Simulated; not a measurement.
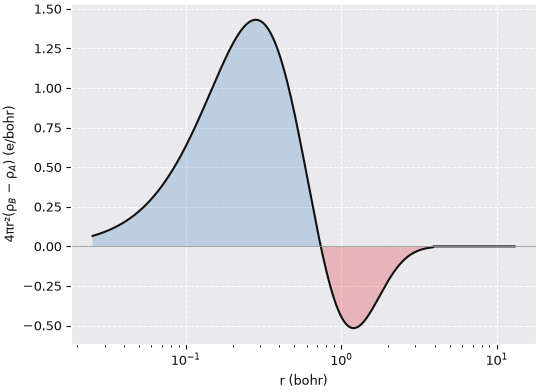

Two nuclei with the same 2 electrons, 1s2, were computed: He; Li⁺. Theory: non-relativistic Kohn-Sham, LDA (Slater exchange, VWN5 correlation), spin-unpolarised, spherical densities, point nucleus (computed with the in-house radial solver).

The plot shows the radial density of run B less that of run A; on the logarithmic r axis, areas aren't charges.

Question: Assign A and B and describe the change of the density.

Answer: A is He; B is Li⁺. B holds 0.59 electrons more than A where the difference is positive (most at r = 0.28 bohr) and 0.59 electrons fewer where it is negative (most at r = 1.2 bohr), with no net change. The larger nuclear charge draws every shell in.

Time and hardware: of two timed runs behind this, the shorter took 0.28 s of wall time and the longer 5.1 s, on one thread (processor not recorded).
